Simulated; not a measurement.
## Pt(100) / 4.5 Å vacuum / Pt(100): how long must the leads be?

How does the current of Pt(100) / 4.5 Å vacuum / Pt(100) move with the leads' length?

Calculated with an electronic-structure code; plane-wave DFT, PBE, PAW files; density and current solved under bias between two reservoirs (Landauer), atoms on ideal sites.

### 1. Set-up

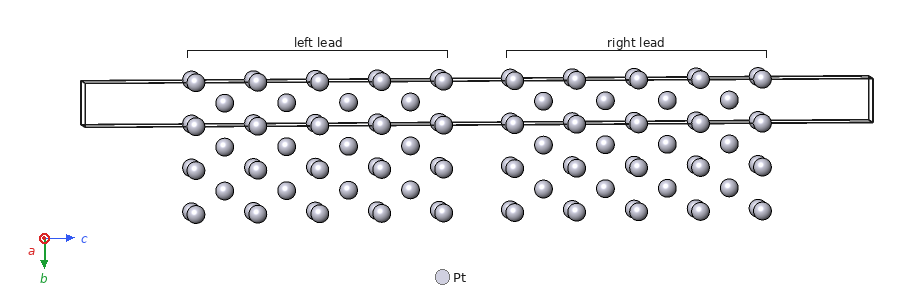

Start, viewed from the side, with the c axis across the page; platinum light grey. 1×3×1 cells are drawn. Some periodic images of atoms are drawn too.

The cell holds 18 atoms: 18 Pt. Cell: a = 2.773 Å, b = 2.773 Å, c = 49.874 Å, α = 90.0°, β = 90.0°, γ = 90.0°. It derives from Pt. Regions: left lead, 9 atoms (9 Pt); right lead, 9 atoms (9 Pt). Vacuum lies along c.

### 2. Leads of 15.7 Å

The density is solved on a 7×7 mesh with one point along the slab's normal, since vacuum closes the cell; the transmission takes a finer 16×16 mesh, because tunnelling weighs small parts of the zone. The current is taken at 300 K, and the energy step of 0.036 eV resolves that Fermi function; the density is filled with the wider smearing of 0.1 eV, which the coarser mesh needs. The outer part of each lead acts as a reservoir. Here each lead spans 15.7 Å between its outer planes; longer leads screen the junction better and cost more bands and plane waves.

input.yaml

```yaml
crystal:
  lattice:
    - [2.7731313745, 0.0, 0.0]
    - [0.0, 2.7731313745, 0.0]
    - [0.0, 0.0, 49.8744]
  atoms:
    - { symbol: Pt, position: [0.0, 0.0, 0.1403525656] }
    - { symbol: Pt, position: [0.5, 0.5, 0.1796693294] }
    - { symbol: Pt, position: [0.0, 0.0, 0.2189860931] }
    - { symbol: Pt, position: [0.5, 0.5, 0.2583028568] }
    - { symbol: Pt, position: [0.0, 0.0, 0.2976196205] }
    - { symbol: Pt, position: [0.5, 0.5, 0.3369363842] }
    - { symbol: Pt, position: [0.0, 0.0, 0.3762531479] }
    - { symbol: Pt, position: [0.5, 0.5, 0.4155699116] }
    - { symbol: Pt, position: [0.0, 0.0, 0.4548866753] }
    - { symbol: Pt, position: [0.0, 0.0, 0.5451133247] }
    - { symbol: Pt, position: [0.5, 0.5, 0.5844300884] }
    - { symbol: Pt, position: [0.0, 0.0, 0.6237468521] }
    - { symbol: Pt, position: [0.5, 0.5, 0.6630636158] }
    - { symbol: Pt, position: [0.0, 0.0, 0.7023803795] }
    - { symbol: Pt, position: [0.5, 0.5, 0.7416971432] }
    - { symbol: Pt, position: [0.0, 0.0, 0.7810139069] }
    - { symbol: Pt, position: [0.5, 0.5, 0.8203306706] }
    - { symbol: Pt, position: [0.0, 0.0, 0.8596474344] }
kpoints:
  mp_grid: { grid: [7, 7, 1] }
hamiltonian:
  xc: pbe
scf:
  occupations: { method: fermi_dirac, width: 0.1 }
  max_iter: 80
output:
  current_voltage:
    leads: [[3, 5], [12, 14]]
    bias: [0.5]
    kmesh: [16, 16]
    de: 0.036
    electrode_ends: [8, 9]
  write_potential: true
  write_density: true
  volumetric_format: npy
```

The run is started by

```sh
$ dft run input.yaml --threads 4 --pin off --max-ram 15360MiB --backend cpu --events-out ev --progress --plain --runs-dir out
```

Numbers of over 12 decimals in the logs are rounded to 6 here.

Log:

```text
Engine: dft, aarch64-unknown-linux-gnu
Pseudopotentials: kind: paw
Pseudopotential: Pt, paw, valence charge 18, recommended cutoff 420 eV (normal), Pt.paw
Functional definition: PBE
  parameter kappa = 0.804
  parameter beta = 0.066725
  exchange = pbe_x(kappa = kappa, mu = beta*pi^2/3)
  correlation = pbe_c(beta = beta)
Crystal: 18 atoms, lattice volume = 383.547 Å³
Basis set: ecut = 420 eV, 7635 PW (Γ)
Bands: 195, of which v1, the nominal top of the filled ones, is band 162 counted from 1 (161 counted from 0)
Symmetry: 16 space group operations
Space group: P4/mmm (ITA 123), of the structure as read, at distance tolerance 7.3e-5 Å
k-points: 10 of 49
Non-local potential: Pt, projectors of the file, l = 0: 3, l = 1: 2, l = 2: 2, l = 3: 1
PAW form: soft (Blöchl's): semilocal exchange-correlation on the pseudo side does not see the compensation charge
PAW one-centre angular grid: Pt, 590 points (default); XC on 64 Gauss nodes
Initial density: superposition of atomic densities (neutral atoms: chi_scale 0, normalization atom), corrected by the library's trained network
Initial wavefunctions: pseudopotential atomic-orbital guess
Functional: x = pbe(κ = 0.804, μ = 0.219515), c = pbe(β = 0.066725)
SCF iter   1: F=—  HF=-225411.446566 eV  |F-HF|=—  |Δ(HF+E_count)|=         —  Δρ=2.12e-2  dr2=4.72e1  ethr=1.77e-3  ⟨swp⟩=7.2  Hψ=7605  notcnv=0  defer=56
preconditioner: auto → LDOS  [metal: Δε(μ)=0.009 eV  Ē_g=8.031 eV  σ=0.100 eV  W_gap=0.02  n_scr=126 (ndim 8)  ℏωp=25.4 eV  f_vac=0.254  D(μ)=30.68/eV (n_scr^D=388)  β→1.0]
SCF iter   2: F=—  HF=-225411.114132 eV  |F-HF|=—  |Δ(HF+E_count)|=   3.32e-1  Δρ=5.19e-3  dr2=3.60e-1  ethr=1.77e-3  ⟨swp⟩=2.0  Hψ=2293  notcnv=0  defer=114
SCF iter   3: F=—  HF=-225411.117849 eV  |F-HF|=—  |Δ(HF+E_count)|=   3.72e-3  Δρ=2.80e-3  dr2=1.38e-1  ethr=1.11e-4  ⟨swp⟩=2.3  Hψ=2777  notcnv=0  defer=135
SCF iter   4: F=—  HF=-225411.102918 eV  |F-HF|=—  |Δ(HF+E_count)|=   1.49e-2  Δρ=8.69e-4  dr2=1.31e-2  ethr=4.27e-5  ⟨swp⟩=2.0  Hψ=2700  notcnv=0  defer=135
SCF iter   5: F=—  HF=-225411.102192 eV  |F-HF|=—  |Δ(HF+E_count)|=   7.26e-4  Δρ=4.10e-4  dr2=2.86e-3  ethr=4.03e-6  ⟨swp⟩=2.3  Hψ=2692  notcnv=0  defer=135
SCF iter   6: F=—  HF=-225411.102137 eV  |F-HF|=—  |Δ(HF+E_count)|=   5.50e-5  Δρ=1.69e-4  dr2=5.94e-4  ethr=8.82e-7  ⟨swp⟩=1.5  Hψ=2187  notcnv=0  defer=135
SCF iter   7: F=—  HF=-225411.102102 eV  |F-HF|=—  |Δ(HF+E_count)|=   3.53e-5  Δρ=6.20e-5  dr2=4.73e-5  ethr=1.83e-7  ⟨swp⟩=1.6  Hψ=1938  notcnv=0  defer=135
SCF iter   8: F=—  HF=-225411.101421 eV  |F-HF|=—  |Δ(HF+E_count)|=   6.81e-4  Δρ=2.42e-5  dr2=1.16e-5  ethr=1.46e-8  ⟨swp⟩=2.0  Hψ=2703  notcnv=0  defer=119
SCF iter   9: F=—  HF=-225411.101420 eV  |F-HF|=—  |Δ(HF+E_count)|=   8.56e-7  Δρ=1.16e-5  dr2=1.13e-6  ethr=3.58e-9  ⟨swp⟩=2.2  Hψ=2529  notcnv=0  defer=119
SCF iter  10: F=—  HF=-225411.101420 eV  |F-HF|=—  |Δ(HF+E_count)|=   3.84e-8  Δρ=7.49e-6  dr2=4.20e-7  ethr=3.49e-10  ⟨swp⟩=2.1  Hψ=2738  notcnv=0  defer=119
SCF iter  11: F=—  HF=-225411.101420 eV  |F-HF|=—  |Δ(HF+E_count)|=   4.44e-8  Δρ=3.49e-6  dr2=2.01e-7  ethr=1.29e-10  ⟨swp⟩=2.6  Hψ=3222  notcnv=0  defer=119
SCF iter  12: F=-225411.101420 eV  HF=-225411.101420 eV  |F-HF|=1.57e-8  |Δ(HF+E_count)|=   2.71e-8  Δρ=9.88e-7  dr2=1.71e-8  ethr=3.09e-11  ⟨swp⟩=11.3  Hψ=6674  notcnv=0
SCF 1 converged in 12 iterations: F = -225411.101420 eV  dr2 = 1.71e-8
  greatest PAW one-centre occupation: 1.000 electrons in one spin orbital (limit 2), on the Pt atom at site 11 (counted from 0), in its partial waves of l = 0
bias +0 V, iteration  1: dr2 2.94e-1 eV, mean Fermi level 14.9003 eV
bias +0 V, iteration  2: dr2 1.28e-2 eV, mean Fermi level 14.8977 eV
bias +0 V, iteration  3: dr2 5.34e-3 eV, mean Fermi level 14.9046 eV
bias +0 V, iteration  4: dr2 8.44e-4 eV, mean Fermi level 14.9015 eV
bias +0 V, iteration  5: dr2 9.90e-5 eV, mean Fermi level 14.9026 eV
bias +0 V, iteration  6: dr2 3.49e-5 eV, mean Fermi level 14.9019 eV
bias +0 V, iteration  7: dr2 1.19e-5 eV, mean Fermi level 14.9025 eV
bias +0 V, iteration  8: dr2 7.08e-7 eV, mean Fermi level 14.9022 eV
bias +0 V, iteration  9: dr2 2.83e-6 eV, mean Fermi level 14.9023 eV
bias +0 V, iteration 10: dr2 2.78e-7 eV, mean Fermi level 14.9022 eV
bias +0 V, iteration 11: dr2 8.10e-7 eV, mean Fermi level 14.9023 eV
bias +0 V, iteration 12: dr2 2.10e-7 eV, mean Fermi level 14.9022 eV
bias +0 V, iteration 13: dr2 1.11e-7 eV, mean Fermi level 14.9022 eV
bias +0 V, iteration 14: dr2 1.05e-8 eV, mean Fermi level 14.9022 eV
bias +0.5 V, iteration  1: dr2 8.46e2 eV, mean Fermi level 14.9329 eV
bias +0.5 V, iteration  2: dr2 5.14e2 eV, mean Fermi level 14.9167 eV
bias +0.5 V, iteration  3: dr2 2.53e1 eV, mean Fermi level 14.9040 eV
bias +0.5 V, iteration  4: dr2 1.14e-1 eV, mean Fermi level 14.9024 eV
bias +0.5 V, iteration  5: dr2 1.62e-3 eV, mean Fermi level 14.9015 eV
bias +0.5 V, iteration  6: dr2 3.53e-4 eV, mean Fermi level 14.9017 eV
bias +0.5 V, iteration  7: dr2 2.86e-4 eV, mean Fermi level 14.9018 eV
bias +0.5 V, iteration  8: dr2 3.85e-6 eV, mean Fermi level 14.9018 eV
bias +0.5 V, iteration  9: dr2 1.25e-6 eV, mean Fermi level 14.9017 eV
bias +0.5 V, iteration 10: dr2 1.51e-7 eV, mean Fermi level 14.9018 eV
bias +0.5 V, iteration 11: dr2 1.19e-8 eV, mean Fermi level 14.9017 eV
transmission: 149 of 1485 steps passed
transmission: 297 of 1485 steps passed
[...]
transmission: 1530 of 1530 steps passed
WARN: The output density's exchange-correlation potential varies sharply where the density is thin. Do not read a vacuum level from v_tot or v_xc, or from such a field of the output density. On a cell that repeats whose density bears no net charge and no dipole along the vacuum's axis use v_es (v_loc + v_h of the components); under efield.dipole_correction with no amplitude use v_es + v_field, which holds any externa [...]
SCF converged after 12 iterations
Free energy (F): -225411.101420 eV
Harris-Foulkes:  -225411.101420 eV  (|F-HF|=1.57e-8)
Internal energy: -225410.079388 eV  (E = F + TS)
E sigma→0 (E₀):  -225410.590404 eV
Entropy (-TS):   -1.022032 eV (-56.780 meV/atom)
Fermi energy:    14.891551 eV
--- Per-component energies (eV) ---
  E_band       = -5017.634680
  E_kinetic    = 11480.175516
  E_local      = -529048.066276  (includes V_loc(G=0)·N_el)
  E_nonlocal   = 3600.866028
  E_hartree    = 259796.104142
  E_xc         = -4710.017645
  E_vxc        = -5448.105817  (∫ρ·V_xc dr)
  E_paw        = -170173.454353  (= ΣΔE_a)
  E_vpaw       = -5194.662286  (= ΣTr[D̂ρ^β])
  E_aug_tail   = 0.003639  (compensation charges beyond the density's cutoff)
  E_ewald      = 203644.309561
  E_smearing   = -1.022032  (= −TS)
  E_closure    = -0.000000  (closes the sum)
  Σ components = -225411.101420   (vs F -225411.101420, Δ=0.00e0)
--- Band table (eV; the first three rows and the last of 10) ---
  k-point 0: bands = [... 158 lower, 14.4624, 14.4624, 14.4747, 14.4747, 14.6931, 14.7221, 14.7221, 14.9519, ... 29 higher]
  k-point 1: bands = [... 158 lower, 14.1460, 14.1462, 14.3062, 14.4862, 14.4863, 14.5279, 14.5849, 14.5863, ... 29 higher]
  k-point 2: bands = [... 158 lower, 14.3257, 14.3274, 14.3811, 14.5232, 14.6478, 14.6489, 14.7250, 14.7258, ... 29 higher]
  k-point 9: bands = [... 158 lower, 15.4876, 15.4878, 15.5321, 15.5322, 16.0642, 16.0854, 17.2813, 17.3154, ... 29 higher]
--- Current–voltage curve ---
  leads      : [3, 5] from 7.00 to 22.69 and [12, 14] from 27.19 to 42.87 Å, reservoirs outside 16.69 and 33.19
  electrodes : end at 22.69 and 27.19 Å
  density    : 212 bands, filled at a thermal energy of 1.000e-1 eV; current at 300 K
  bias (V)   current (A)   every other point   every other energy   edges, levels   drop (V)   electrons moved   misfit (meV)   iterations
        +0      0.0000e0            0.0000e0             0.0000e0        0.0000e0     +0.000            0.00e0         1703.5   14
      +0.5     5.0235e-6           4.8162e-6            5.0320e-6       1.3927e-8     +0.483           9.58e-3         1715.3   11
  At 0 V the conductance is 1.2004e-5 S, 1.5609e14 S/m².
```

Run time: 8.8 min. Hardware: 4 threads of Arm Neoverse V2, shared host; peak memory 2.3 GiB; 19 min of CPU time.

The column dr2 measures how far the density is from self-consistency, as an energy; F and HF (Harris–Foulkes) agree once it is small.

The run finished; it serves as a test, and its numbers are not taken as the result.

### 3. Leads of 23.5 Å

System of this step: Pt(100) / 4.5 Å vacuum / Pt(100). The cell holds 26 atoms: 26 Pt. Its edges and angles: a = 2.773 Å, b = 2.773 Å, c = 65.562 Å, α = 90.0°, β = 90.0°, γ = 90.0°. It derives from Pt. Regions: left lead, 13 atoms (13 Pt); right lead, 13 atoms (13 Pt). Vacuum lies along c.

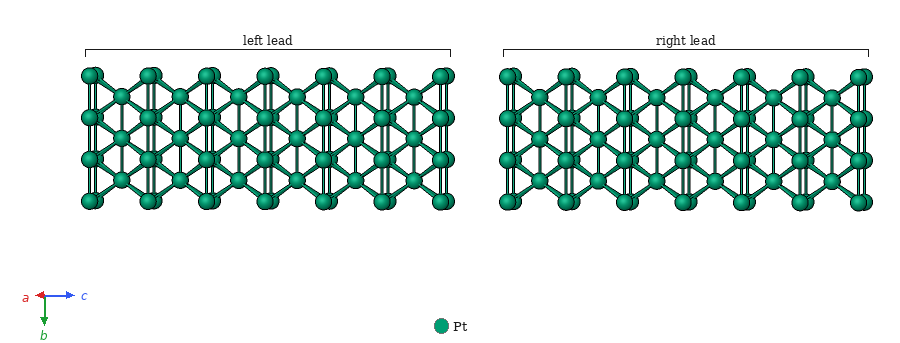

The cell of this step (platinum teal). 1×3×1 cells are drawn. Some periodic images of atoms are drawn too.

input.yaml

```yaml
crystal:
  lattice:
    - [2.7731313745, 0.0, 0.0]
    - [0.0, 2.7731313745, 0.0]
    - [0.0, 0.0, 65.5616]
  atoms:
    - { symbol: Pt, position: [0.0, 0.0, 0.1067698165] }
    - { symbol: Pt, position: [0.5, 0.5, 0.1366790926] }
    - { symbol: Pt, position: [0.0, 0.0, 0.1665883688] }
    - { symbol: Pt, position: [0.5, 0.5, 0.196497645] }
    - { symbol: Pt, position: [0.0, 0.0, 0.2264069211] }
    - { symbol: Pt, position: [0.5, 0.5, 0.2563161973] }
    - { symbol: Pt, position: [0.0, 0.0, 0.2862254734] }
    - { symbol: Pt, position: [0.5, 0.5, 0.3161347496] }
    - { symbol: Pt, position: [0.0, 0.0, 0.3460440258] }
    - { symbol: Pt, position: [0.5, 0.5, 0.3759533019] }
    - { symbol: Pt, position: [0.0, 0.0, 0.4058625781] }
    - { symbol: Pt, position: [0.5, 0.5, 0.4357718543] }
    - { symbol: Pt, position: [0.0, 0.0, 0.4656811304] }
    - { symbol: Pt, position: [0.0, 0.0, 0.5343188696] }
    - { symbol: Pt, position: [0.5, 0.5, 0.5642281457] }
    - { symbol: Pt, position: [0.0, 0.0, 0.5941374219] }
    - { symbol: Pt, position: [0.5, 0.5, 0.6240466981] }
    - { symbol: Pt, position: [0.0, 0.0, 0.6539559742] }
    - { symbol: Pt, position: [0.5, 0.5, 0.6838652504] }
    - { symbol: Pt, position: [0.0, 0.0, 0.7137745266] }
    - { symbol: Pt, position: [0.5, 0.5, 0.7436838027] }
    - { symbol: Pt, position: [0.0, 0.0, 0.7735930789] }
    - { symbol: Pt, position: [0.5, 0.5, 0.803502355] }
    - { symbol: Pt, position: [0.0, 0.0, 0.8334116312] }
    - { symbol: Pt, position: [0.5, 0.5, 0.8633209074] }
    - { symbol: Pt, position: [0.0, 0.0, 0.8932301835] }
kpoints:
  mp_grid: { grid: [7, 7, 1] }
hamiltonian:
  xc: pbe
scf:
  occupations: { method: fermi_dirac, width: 0.1 }
  max_iter: 80
output:
  current_voltage:
    leads: [[5, 7], [18, 20]]
    bias: [0.5]
    kmesh: [16, 16]
    de: 0.036
    electrode_ends: [12, 13]
  write_potential: true
  write_density: true
  volumetric_format: npy
```

Log:

```text
[...]
Crystal: 26 atoms, lattice volume = 504.186 Å³
Basis set: ecut = 420 eV, 10031 PW (Γ)
Bands: 281, of which v1, the nominal top of the filled ones, is band 234 counted from 1 (233 counted from 0)
Symmetry: 16 space group operations
[...]
k-points: 10 of 49
[...]
SCF iter   1: F=—  HF=-325595.714203 eV  |F-HF|=—  |Δ(HF+E_count)|=         —  Δρ=2.15e-2  dr2=1.16e2  ethr=1.77e-3  ⟨swp⟩=7.1  Hψ=10754  notcnv=0  defer=123
[...]
SCF iter  11: F=-325595.239199 eV  HF=-325595.239199 eV  |F-HF|=2.64e-8  |Δ(HF+E_count)|=   1.69e-9  Δρ=1.49e-6  dr2=3.05e-8  ethr=2.14e-11  ⟨swp⟩=3.6  Hψ=5693  notcnv=0
SCF 1 converged in 11 iterations: F = -325595.239199 eV  dr2 = 3.05e-8
[...]
bias +0 V, iteration  1: dr2 2.34e-1 eV, mean Fermi level 16.9414 eV
bias +0 V, iteration  2: dr2 5.29e-3 eV, mean Fermi level 16.9398 eV
bias +0 V, iteration  3: dr2 4.30e-3 eV, mean Fermi level 16.9437 eV
bias +0 V, iteration  4: dr2 2.52e-4 eV, mean Fermi level 16.9423 eV
bias +0 V, iteration  5: dr2 5.67e-5 eV, mean Fermi level 16.9427 eV
bias +0 V, iteration  6: dr2 8.79e-6 eV, mean Fermi level 16.9426 eV
bias +0 V, iteration  7: dr2 2.40e-6 eV, mean Fermi level 16.9427 eV
bias +0 V, iteration  8: dr2 1.46e-7 eV, mean Fermi level 16.9426 eV
bias +0 V, iteration  9: dr2 2.47e-8 eV, mean Fermi level 16.9426 eV
bias +0.5 V, iteration  1: dr2 2.21e3 eV, mean Fermi level 16.9757 eV
bias +0.5 V, iteration  2: dr2 3.39e2 eV, mean Fermi level 16.9506 eV
bias +0.5 V, iteration  3: dr2 5.64e0 eV, mean Fermi level 16.9404 eV
bias +0.5 V, iteration  4: dr2 1.17e-1 eV, mean Fermi level 16.9428 eV
bias +0.5 V, iteration  5: dr2 4.37e-3 eV, mean Fermi level 16.9427 eV
bias +0.5 V, iteration  6: dr2 2.85e-4 eV, mean Fermi level 16.9428 eV
bias +0.5 V, iteration  7: dr2 3.38e-4 eV, mean Fermi level 16.9429 eV
bias +0.5 V, iteration  8: dr2 1.22e-5 eV, mean Fermi level 16.9427 eV
bias +0.5 V, iteration  9: dr2 1.27e-5 eV, mean Fermi level 16.9428 eV
bias +0.5 V, iteration 10: dr2 4.37e-7 eV, mean Fermi level 16.9427 eV
bias +0.5 V, iteration 11: dr2 1.01e-7 eV, mean Fermi level 16.9427 eV
bias +0.5 V, iteration 12: dr2 6.62e-9 eV, mean Fermi level 16.9427 eV
transmission: 194 of 1935 steps passed
transmission: 387 of 1935 steps passed
[...]
transmission: 1935 of 1935 steps passed
[...]
SCF converged after 11 iterations
Free energy (F): -325595.239199 eV
[...]
Internal energy: -325593.766762 eV  (E = F + TS)
E sigma→0 (E₀):  -325594.502981 eV
Entropy (-TS):   -1.472437 eV (-56.632 meV/atom)
Fermi energy:    16.936288 eV
[...]
--- Band table (eV; the first three rows and the last of 10) ---
  k-point 0: bands = [... 230 lower, 16.4898, 16.4898, 16.4962, 16.5585, 16.5585, 16.7089, 16.7229, 16.7229, ... 43 higher]
  k-point 1: bands = [... 230 lower, 16.2101, 16.2424, 16.2427, 16.3433, 16.4801, 16.4801, 16.6073, 16.6081, ... 43 higher]
  k-point 2: bands = [... 230 lower, 16.4556, 16.4569, 16.5092, 16.6131, 16.6419, 16.6420, 16.7287, 16.7299, ... 43 higher]
  k-point 9: bands = [... 230 lower, 17.5518, 17.5519, 17.5691, 17.5692, 17.8889, 17.9019, 18.7438, 18.7642, ... 43 higher]
--- Current–voltage curve ---
[...]
electrodes : end at 30.53 and 35.03 Å
  density    : 286 bands, filled at a thermal energy of 1.000e-1 eV; current at 300 K
[...]
At 0 V the conductance is 1.2023e-5 S, 1.5634e14 S/m².
```

It took 12 min on 4 threads; peak memory 3.9 GiB; 30 min of CPU time.

This step gave:

| Property | Result |
| --- | --- |
| free energy | -325595.2392 eV |
| energy at zero smearing | -325594.5030 eV |
| Fermi energy | 16.94 eV |
| conductance at 0 V | 1.56e14 S/m² |
| conductance at 0 V per cell | 0.1552 G₀ |
| current at 0.5 V | 5.07e-6 A |
| voltage drop at 0.5 V | 0.4845 V |
| cell area | 7.690 Å² |
| I/V at the lowest positive bias, per cell | 0.1309 G₀ |

Cell area 7.690 Å². Current through one cell, I against bias:

| bias (V) | current through one cell, I (μA) |
| --- | --- |
| 0.000 | 0 |
| 0.500 | 5.07 |

Curves for up to five of the biases; the window between the two Fermi levels is ±V/2. The transmission per spin, zone mean by energy, zero at the mean Fermi level; read off at these points:

| energy (eV) | 0 V | 0.5 V |
| --- | --- | --- |
| -0.540 | - | 0.261 |
| -0.468 | - | 0.222 |
| -0.396 | - | 0.192 |
| -0.360 | - | 0.176 |
| -0.288 | 0.220 | 0.180 |
| -0.216 | 0.197 | 0.167 |
| -0.144 | 0.196 | 0.136 |
| -0.108 | 0.185 | 0.138 |
| -0.036 | 0.174 | 0.116 |
| 0.000 | 0.159 | 0.127 |
| 0.036 | 0.135 | 0.133 |
| 0.108 | 0.122 | 0.130 |
| 0.144 | 0.119 | 0.121 |
| 0.216 | 0.117 | 0.112 |
| 0.288 | 0.111 | 0.108 |
| 0.360 | - | 0.109 |
| 0.396 | - | 0.108 |
| 0.468 | - | 0.108 |
| 0.540 | - | 0.107 |

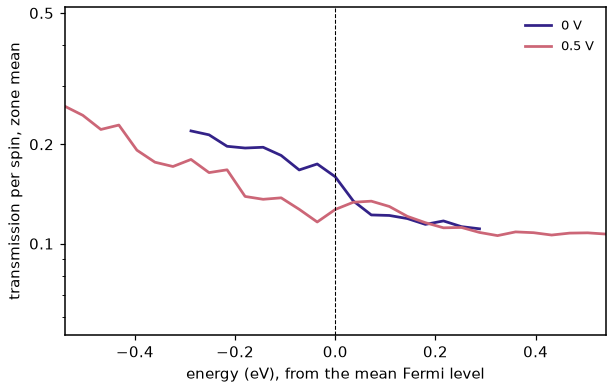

Transmission per spin, zone mean against energy.

Open channels of the leads at 0 V, zone mean against energy, zero at the Fermi level:

| energy (eV) | channels left | channels right |
| --- | --- | --- |
| -0.288 | 2.34 | 2.34 |
| -0.252 | 2.44 | 2.44 |
| -0.216 | 2.33 | 2.33 |
| -0.180 | 2.42 | 2.42 |
| -0.144 | 2.52 | 2.52 |
| -0.108 | 2.55 | 2.55 |
| -0.072 | 2.30 | 2.30 |
| -0.036 | 2.18 | 2.18 |
| 0.000 | 2.11 | 2.11 |
| 0.036 | 1.75 | 1.75 |
| 0.072 | 1.69 | 1.69 |
| 0.108 | 1.43 | 1.43 |
| 0.144 | 1.35 | 1.35 |
| 0.180 | 1.25 | 1.25 |
| 0.216 | 1.18 | 1.18 |
| 0.252 | 1.18 | 1.18 |
| 0.288 | 1.13 | 1.13 |

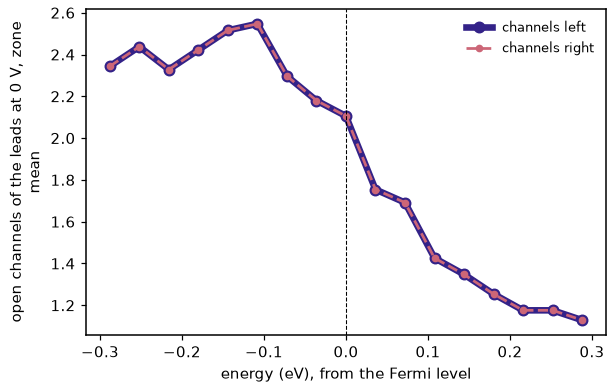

Open channels of the leads at 0 V, zone mean against energy.

Table of Hartree potential energy less that at 0 V, planar mean, 0.5 V by z:

| z (Å) | Hartree potential energy less that at 0 V, planar mean, 0.5 V (eV) |
| --- | --- |
| 0 | 0.00113 |
| 5 | 0.224 |
| 10 | 0.250 |
| 15 | 0.248 |
| 20 | 0.241 |
| 25 | 0.243 |
| 30 | 0.236 |
| 35 | -0.242 |
| 40 | -0.241 |
| 45 | -0.244 |
| 50 | -0.245 |
| 55 | -0.249 |
| 60 | -0.241 |
| 65 | -0.0243 |

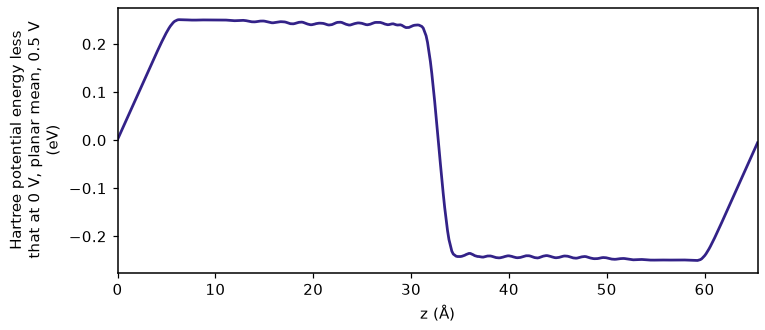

Hartree potential energy less that at 0 V, planar mean, 0.5 V against z.

The biased cycles converged, and the potential of a lead differs from one period to the next by at most 38 meV, within some hundredths of an eV as wanted.

[end of part 1 of 2]

[Logs are printed without paths, hosts, clocks, repeated set-up lines and the standing remarks that a program may print on its own settings, such as how far it seeks lower states.]

[Hosts, paths, dates, database ids (printed as entryN), source tags and the programs' standing remarks are cut or masked in the printed files.]
